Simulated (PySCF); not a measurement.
## C5H10S: NMR shielding calculation

- system: C5H10S, SMILES CSC1CCC1
- method: GIAO PBE0/pcSseg-1 NMR shielding, non-relativistic, IEF-PCM cyclohexane (PySCF 2.14.0)

The geometry comes from this level: PBE0-D3(BJ)/def2-SVP. It belongs to a series of runs on one base structure; here: solvent cyclohexane. Figures and captions count atoms from 1; the log counts them from 0 in places.

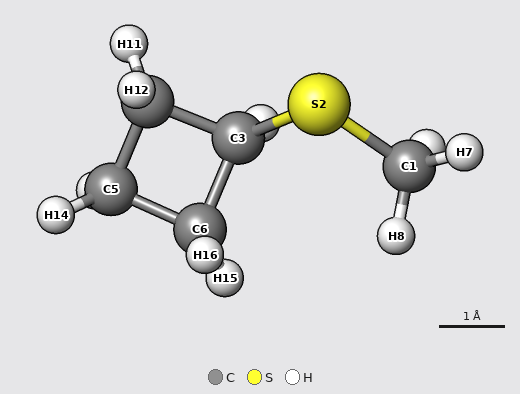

Fig. 1: The structure as given in the input (ball-and-stick view, seen at a tilt; atoms are numbered from 1 in the order of the input). Bond lengths as drawn: C–C 1.54 Å, C–H 1.10 Å and C–S 1.80 Å.

The input
```
{"job": {"kind": "nmr", "xc": "PBE0", "basis": "pcSseg-1", "solvent": "cyclohexane", "pop": false}, "charge": 0, "multiplicity": 1}
C      2.671329    -0.207852     0.070801
S      1.497316     1.007402     0.704175
C     -0.013640     0.392429    -0.061031
C     -1.301712     1.146980     0.313117
C     -2.035923    -0.207697     0.317733
C     -0.669455    -0.907703     0.449644
H      3.658569     0.046590     0.480796
H      2.409900    -1.226617     0.395233
H      2.728704    -0.176217    -1.028251
H      0.120018     0.364030    -1.155689
H     -1.646347     1.936060    -0.370716
H     -1.225997     1.567632     1.328335
H     -2.510224    -0.416603    -0.653377
H     -2.778305    -0.382988     1.110159
H     -0.497096    -1.829763    -0.125462
H     -0.399845    -1.084477     1.502227
```

The first line tells a small driver script what to run in PySCF; the rest is the geometry in Å.

Launched with:
```bash
OMP_NUM_THREADS=1 python <driver script> task.json out
```

Output
```
coarse grid: 13256 points
cycle   1  E = -594.2249923855  dE =  5.342e-01  |g| = 3.092e-01  |ddm| = 3.496e+00
cycle   2  E = -594.2250336711  dE = -4.129e-05  |g| = 3.295e-01  |ddm| = 6.193e-01
cycle   3  E = -594.2526571526  dE = -2.762e-02  |g| = 4.109e-02  |ddm| = 3.038e-01
cycle   4  E = -594.2530018395  dE = -3.447e-04  |g| = 1.875e-02  |ddm| = 6.980e-02
cycle   5  E = -594.2530814874  dE = -7.965e-05  |g| = 4.607e-03  |ddm| = 2.425e-02
cycle   6  E = -594.2530859978  dE = -4.510e-06  |g| = 1.768e-03  |ddm| = 5.609e-03
final grid: 121512 points
cycle   7  E = -594.2924338199  dE = -2.753e-05  |g| = 9.569e-03  |ddm| = 2.995e-02
cycle   8  E = -594.2924195235  dE =  1.430e-05  |g| = 1.224e-02  |ddm| = 1.879e-02
cycle   9  E = -594.2924565712  dE = -3.705e-05  |g| = 4.752e-04  |ddm| = 1.092e-02
cycle  10  E = -594.2924566143  dE = -4.309e-08  |g| = 2.139e-04  |ddm| = 6.865e-04
cycle  11  E = -594.2924566255  dE = -1.117e-08  |g| = 4.102e-05  |ddm| = 2.231e-04
cycle  12  E = -594.2924566259  dE = -3.879e-10  |g| = 1.304e-05  |ddm| = 5.291e-05
```

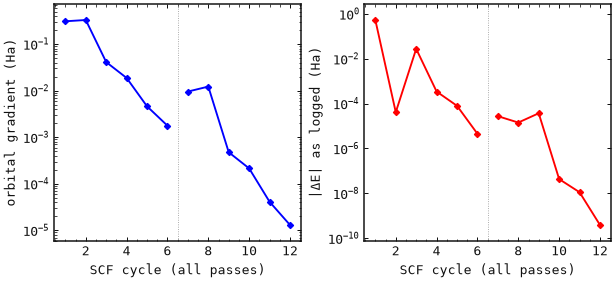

Fig. 2: Convergence of the self-consistent field: orbital gradient and size of the energy change against the SCF cycle. The dotted line marks the change from a coarse to the final integration grid. The first 6 cycles use a coarse grid, the final grid takes over at cycle 7, and the field converges after 12 cycles in all.

```
converged SCF energy = -594.2924566259

GIAO shielding tensors (ppm)
atom      isotropic    diamagn.    paramagn.     s11        s22        s33       span
  0 C      166.508     249.430     -82.922    150.965    162.042    186.515     35.550
  1 S      517.546    1056.807    -539.261    379.145    423.311    750.182    371.037
  2 C      140.674     248.938    -108.264    117.986    141.147    162.890     44.904
  3 C      155.030     249.270     -94.240    140.067    148.753    176.272     36.205
  4 C      164.858     250.816     -85.959    153.698    165.430    175.445     21.748
  5 C      149.605     248.965     -99.361    127.905    146.806    174.104     46.199
  6 H       29.501      27.748       1.753     24.512     26.120     37.871     13.359
  7 H       29.204      30.115      -0.911     23.828     28.125     35.660     11.832
  8 H       29.372      29.525      -0.153     24.371     26.907     36.838     12.467
  9 H       28.198      32.240      -4.042     23.918     28.680     31.995      8.077
 10 H       29.209      29.735      -0.525     25.549     26.188     35.891     10.342
 11 H       29.450      30.478      -1.028     26.219     28.816     33.316      7.097
 12 H       29.410      30.140      -0.730     26.392     26.690     35.149      8.757
 13 H       29.433      28.995       0.438     25.363     26.202     36.734     11.371
 14 H       28.967      30.946      -1.979     25.016     27.187     34.699      9.683
 15 H       29.521      31.024      -1.503     26.584     29.144     32.834      6.250
```

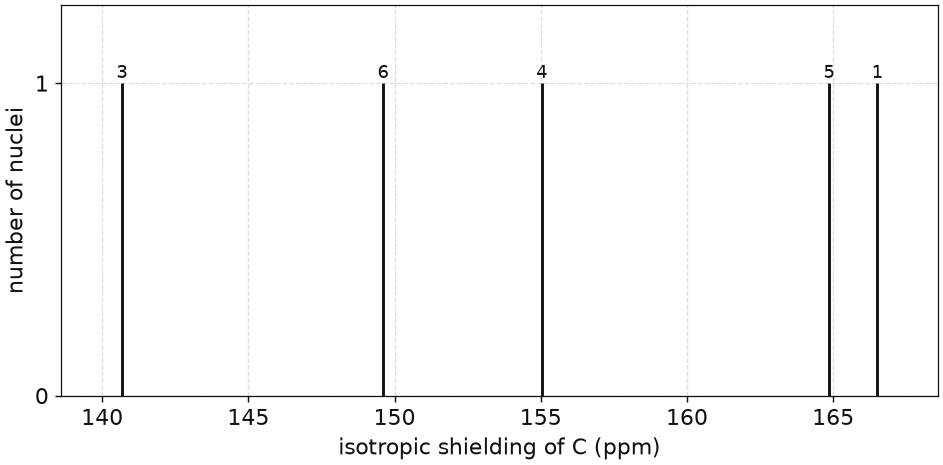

Fig. 3: Isotropic shieldings of the carbon nuclei in this fixed geometry, labelled by atom number; shielding grows to the right, so chemical shift grows to the left. The least shielded is C3 (140.7 ppm), the most shielded C1 (166.5 ppm).

Results in brief

| quantity | value |
| --- | --- |
| outcome | converged |
| total energy | −594.292457 hartree |
| HOMO | −6.26 eV |
| LUMO | 0.98 eV |
| dipole moment | 1.88 D |
| isotropic shielding, C | 140.7 to 166.5 ppm |
| isotropic shielding, S | 517.5 ppm |
| isotropic shielding, H | 28.2 to 29.5 ppm |
| hardware | 1 CPU thread, shared host |
| wall time | 40 s |
| peak memory | 0.83 GiB |

Hardware used: one thread of Intel Xeon at 2.5 GHz. The machine was shared with other jobs.
